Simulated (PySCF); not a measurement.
**Excited-state calculation of C$_{3}$H$_{4}$F$_{4}$O**

The run: excited-state calculation of C$_{3}$H$_{4}$F$_{4}$O. Method and program: TDDFT CAM-B3LYP/def2-SVPD, vertical, gas phase, core orbitals frozen in the response (PySCF 2.14.0).

The geometry comes from this level: GFN2-xTB, normal-mode sample at 600 K. It belongs to a series of runs on one base structure; here: normal-mode sample 3 at 600 K.

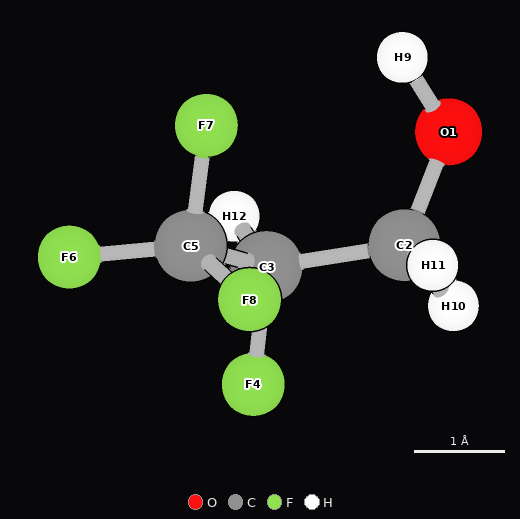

Fig. 1: The structure (ball-and-stick view, seen at a tilt; atoms are numbered from 1 in the order of the input). Bond lengths as drawn: C–C 1.59 to 1.61 Å, C–F 1.33 to 1.42 Å, C–H 1.02 to 1.12 Å, C–O 1.41 Å and H–O 1.12 Å.

Summary:

```csv
quantity,value
outcome,converged
total energy,−590.693631 hartree
HOMO,−10.14 eV
LUMO,0.60 eV
dipole moment,0.59 D
mean polarisability,48.15 a.u.
lowest singlet excitation,6.72 eV
hardware,"1 CPU thread, shared host"
wall time,18 s
peak memory,0.94 GiB
```

Input file:
```
{"job": {"kind": "uv", "xc": "CAM-B3LYP", "basis": "def2-SVPD", "nstates": 5, "ntriplets": 2}, "charge": 0, "multiplicity": 1}
O     -1.783902     0.030475     1.095260
C     -1.170635     0.034105    -0.173903
C      0.245484    -0.728749    -0.229678
F      0.338031    -1.398671    -1.441612
C      1.378056     0.390771    -0.150395
F      2.684971    -0.009839    -0.156949
F      1.253096     1.055960     1.094076
F      0.997314     1.379683    -0.959518
H     -1.184780     0.569099     1.866582
H     -1.844696    -0.629740    -0.767524
H     -1.244365     0.969881    -0.576967
H      0.381868    -1.486034     0.491821
```

The first line tells a small driver script what to run in PySCF; the rest is the geometry in Å.

Log:
```
coarse grid: 11168 points
cycle   1  E = -590.3399937184  dE =  9.922e-01  |g| = 1.178e+00  |ddm| = 4.270e+00
cycle   2  E = -590.1353395717  dE =  2.047e-01  |g| = 1.677e+00  |ddm| = 2.399e+00
cycle   3  E = -590.6031344183  dE = -4.678e-01  |g| = 6.485e-02  |ddm| = 1.333e+00
cycle   4  E = -590.6037583477  dE = -6.239e-04  |g| = 3.422e-02  |ddm| = 9.932e-02
cycle   5  E = -590.6039515508  dE = -1.932e-04  |g| = 1.191e-02  |ddm| = 3.716e-02
cycle   6  E = -590.6039748298  dE = -2.328e-05  |g| = 3.035e-03  |ddm| = 1.131e-02
cycle   7  E = -590.6039765734  dE = -1.744e-06  |g| = 5.657e-04  |ddm| = 3.743e-03
final grid: 112736 points
cycle   8  E = -590.6936249214  dE = -3.610e-05  |g| = 6.106e-03  |ddm| = 5.721e-02
cycle   9  E = -590.6936214253  dE =  3.496e-06  |g| = 7.861e-03  |ddm| = 1.120e-02
cycle  10  E = -590.6936312334  dE = -9.808e-06  |g| = 3.410e-04  |ddm| = 5.536e-03
cycle  11  E = -590.6936312539  dE = -2.048e-08  |g| = 2.059e-04  |ddm| = 6.839e-04
cycle  12  E = -590.6936312625  dE = -8.598e-09  |g| = 4.861e-05  |ddm| = 2.332e-04
cycle  13  E = -590.6936312629  dE = -4.088e-10  |g| = 1.994e-05  |ddm| = 6.161e-05
```

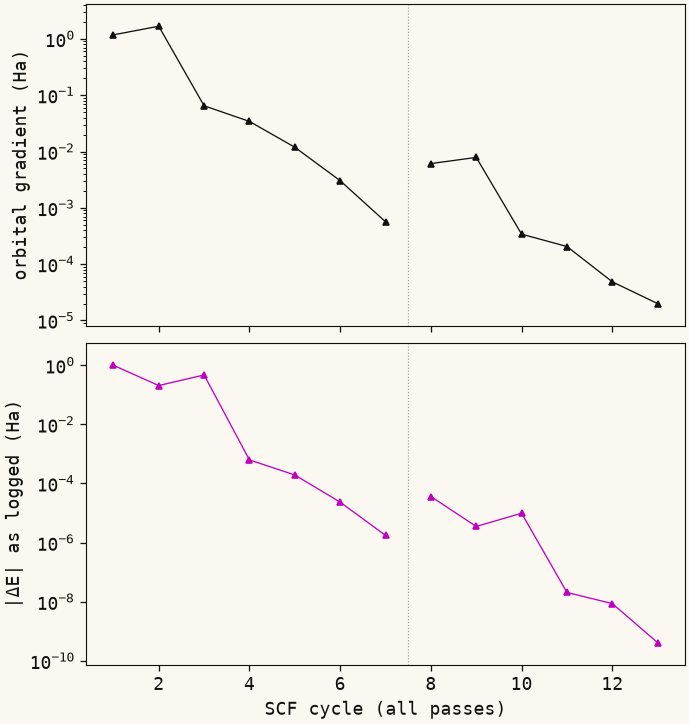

Fig. 2: Convergence of the self-consistent field: orbital gradient and size of the energy change against the SCF cycle. The dotted line marks the change from a coarse to the final integration grid. The first 7 cycles use a coarse grid, the final grid takes over at cycle 8, and the field converges after 13 cycles in all.

```
converged SCF energy = -590.6936312629

Static polarisability (au): isotropic 48.154, principal 42.282 50.341 51.840

Singlet excitations
state   eV       nm        f      main configurations
  1   6.7210    184.5   0.00693   H->L 0.92
  2   8.0570    153.9   0.01275   H-1->L 0.73, H->L+1 0.15
  3   8.2569    150.2   0.01382   H->L+1 0.59, H-1->L 0.19, H->L+4 0.10
  4   8.7217    142.2   0.00169   H->L+2 0.66, H->L+4 0.13
  5   9.1102    136.1   0.01600   H-1->L+1 0.50

Triplet excitations (Tamm-Dancoff, eV): 6.1718 7.3114
```

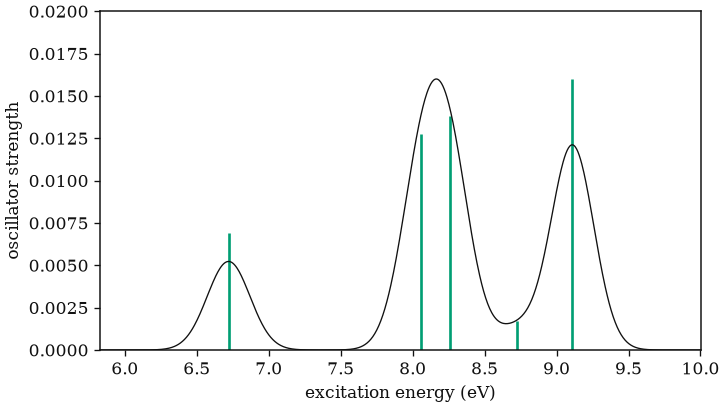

Fig. 3: Computed excitations as sticks (degenerate states added up, dark ones marked on the axis), with a Gaussian envelope of 0.35 eV full width at half maximum, scaled to the tallest. Of the 5 states the lowest lies at 6.72 eV (f = 0.007); the strongest line is at 9.11 eV, or 136 nm (f = 0.016).

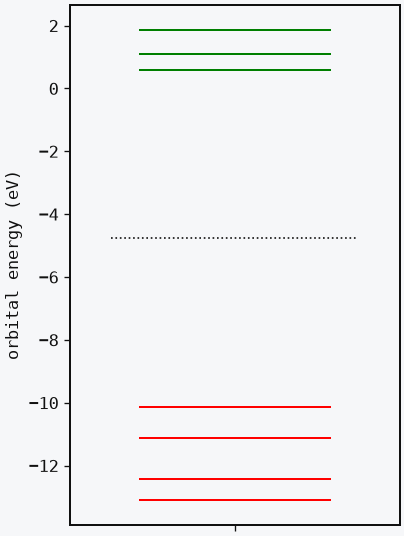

Fig. 4: Orbital energies near the frontier; the dotted line parts filled from empty levels, and levels within 0.02 eV of each other stand side by side. Highest filled −10.14 eV, lowest empty 0.60 eV, 10.74 eV apart.
